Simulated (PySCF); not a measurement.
## Run report: C$_{2}$H$_{3}$F$_{3}$, interaction-energy calculation

System: C$_{2}$H$_{3}$F$_{3}$.
Method: wB97M-D3(BJ)/def2-TZVPD interaction energy, counterpoise and uncorrected, gas phase (PySCF 2.14.0).

The geometry comes from this level: PBE0-D3(BJ)/def2-SVPD.

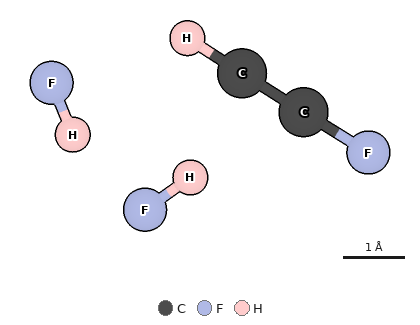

Figure 1. The structure (ball-and-stick view, seen at a tilt).

## Results in brief

- outcome: converged
- total energy: −377.689863 hartree
- interaction energy, counterpoise-corrected: −11.56 kcal/mol
- HOMO: −11.58 eV
- LUMO: 0.41 eV
- dipole moment: 2.58 D
- hardware: 1 CPU thread, shared host
- wall time: 42 s
- peak memory: 0.63 GiB

## The input
```
{"job": {"kind": "inter", "xc": "wB97M-D3(BJ)", "basis": "def2-TZVPD", "pairs": false}, "charge": 0, "multiplicity": 1, "parts": [{"atoms": "0-3", "charge": 0, "multiplicity": 1}, {"atoms": "4-5", "charge": 0, "multiplicity": 1}, {"atoms": "6-7", "charge": 0, "multiplicity": 1}]}
C      0.707386    -0.064100     0.015368
C      0.839104    -0.275076     1.195896
F      0.988114    -0.493445     2.434164
H      0.597735     0.123415    -1.039444
F     -1.430958     0.309268    -2.329298
H     -1.898009     0.150468    -1.536007
F     -2.134243    -0.166392     0.147736
H     -1.226578    -0.187732     0.403531
```

The first line tells a small driver script what to run in PySCF; the rest is the geometry in Å.

Run as:
```bash
OMP_NUM_THREADS=1 python <driver script> task.json out
```

## Output
```
part 1, own basis, geometry of the cluster
coarse grid: 18136 points
cycle   1  E = -176.6207612828  dE =  4.737e-01  |g| = 4.329e-01  |ddm| = 6.353e+00
cycle   2  E = -176.6245801802  dE = -3.819e-03  |g| = 4.164e-01  |ddm| = 1.095e+00
cycle   3  E = -176.6570368617  dE = -3.246e-02  |g| = 6.735e-02  |ddm| = 9.021e-01
cycle   4  E = -176.6580793412  dE = -1.042e-03  |g| = 2.493e-02  |ddm| = 2.939e-01
cycle   5  E = -176.6581859374  dE = -1.066e-04  |g| = 8.856e-03  |ddm| = 1.009e-01
cycle   6  E = -176.6581993217  dE = -1.338e-05  |g| = 9.656e-04  |ddm| = 4.613e-02
cycle   7  E = -176.6581996301  dE = -3.084e-07  |g| = 2.737e-04  |ddm| = 3.514e-03
final grid: 39392 points
cycle   8  E = -176.6581867700  dE = -3.053e-08  |g| = 1.443e-04  |ddm| = 7.464e-03
cycle   9  E = -176.6581867725  dE = -2.562e-09  |g| = 1.215e-04  |ddm| = 1.475e-03
cycle  10  E = -176.6581867755  dE = -2.987e-09  |g| = 2.647e-05  |ddm| = 4.300e-04
[... 1 cycle left out ...]
converged SCF energy = -176.6581867757

part 2, own basis, geometry of the cluster
coarse grid: 7776 points
[... 5 cycles left out ...]
final grid: 16976 points
[... 3 cycles left out ...]
converged SCF energy = -100.5052795365

part 3, own basis, geometry of the cluster
coarse grid: 7776 points
[... 5 cycles left out ...]
final grid: 16976 points
[... 4 cycles left out ...]
converged SCF energy = -100.5049935235

part 1, own basis, relaxed alone
coarse grid: 18136 points
[... 7 cycles left out ...]
final grid: 39392 points
[... 4 cycles left out ...]
converged SCF energy = -176.6586021060

part 2, own basis, relaxed alone
coarse grid: 7776 points
[... 5 cycles left out ...]
final grid: 16976 points
[... 3 cycles left out ...]
converged SCF energy = -100.5053935841

part 3, own basis, relaxed alone: E = -100.5053935841 (as before)

cluster
final grid: 73344 points
[... 10 cycles left out ...]
converged SCF energy = -377.6840511727

part 1 in the basis of the cluster
final grid: 73344 points
[... 5 cycles left out ...]
converged SCF energy = -176.6582565083

part 2 in the basis of the cluster
final grid: 73344 points
cycle   1  E = -100.5053439152  dE = -6.759e-05  |g| = 1.396e-03  |ddm| = 6.345e-01
cycle   2  E = -100.5053448207  dE = -9.054e-07  |g| = 2.314e-04  |ddm| = 1.261e-01
cycle   3  E = -100.5053448493  dE = -2.865e-08  |g| = 1.232e-04  |ddm| = 2.740e-02
cycle   4  E = -100.5053448514  dE = -2.026e-09  |g| = 2.422e-05  |ddm| = 1.269e-03
cycle   5  E = -100.5053448515  dE = -1.282e-10  |g| = 1.859e-06  |ddm| = 8.928e-04
converged SCF energy = -100.5053448515

part 3 in the basis of the cluster
final grid: 73344 points
cycle   1  E = -100.5050987388  dE = -1.086e-04  |g| = 1.929e-03  |ddm| = 3.327e-01
cycle   2  E = -100.5051002517  dE = -1.513e-06  |g| = 3.167e-04  |ddm| = 3.624e-02
cycle   3  E = -100.5051002969  dE = -4.519e-08  |g| = 1.591e-04  |ddm| = 6.095e-03
cycle   4  E = -100.5051003002  dE = -3.300e-09  |g| = 3.049e-05  |ddm| = 3.091e-04
cycle   5  E = -100.5051003003  dE = -1.787e-10  |g| = 2.274e-06  |ddm| = 2.444e-04
converged SCF energy = -100.5051003003

Interaction energy (kcal/mol)
  counterpoise      -11.564
  uncorrected       -11.720
  dispersion part    -1.932
  deformation         0.584
  binding           -10.980

Decomposition of the uncorrected value (kcal/mol)
  electrostatic     -18.580
  Pauli              21.410
  orbital           -12.618
  dispersion         -1.932

Charge of each part in the cluster: 0.036 -0.022 -0.014
```

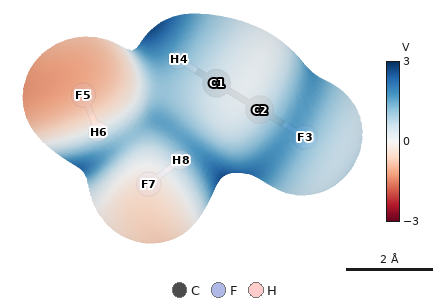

Figure 2. The molecular electrostatic potential painted on the density surface at 0.004 e/bohr³, seen at a tilt; the colour scale runs from red (negative) to blue (positive).

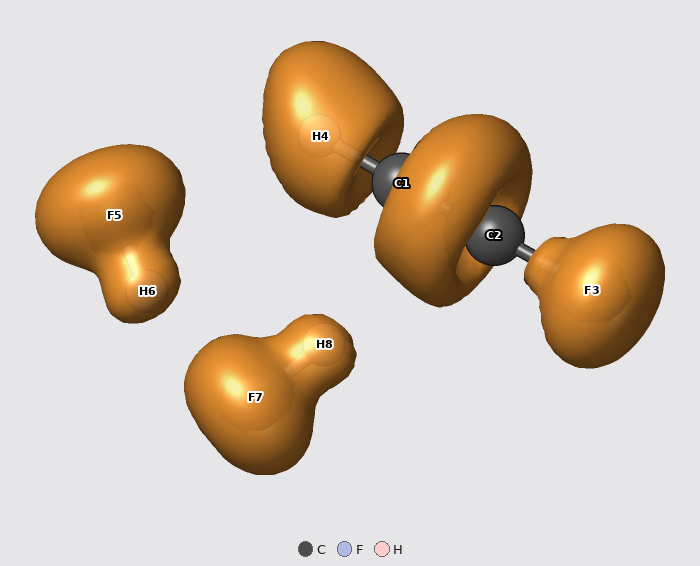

Figure 3. Isosurface of the electron localisation function at 0.75 (orange), seen at a tilt. Only the valence region is drawn (cores and ρ < 0.01 e/Å³ removed). Values along some short contacts: C–C (1.21 Å): the ELF peaks at about 0.85 between the atoms; a double or triple bond.

Hardware: one thread of Arm Neoverse V2. The machine was shared with other jobs.
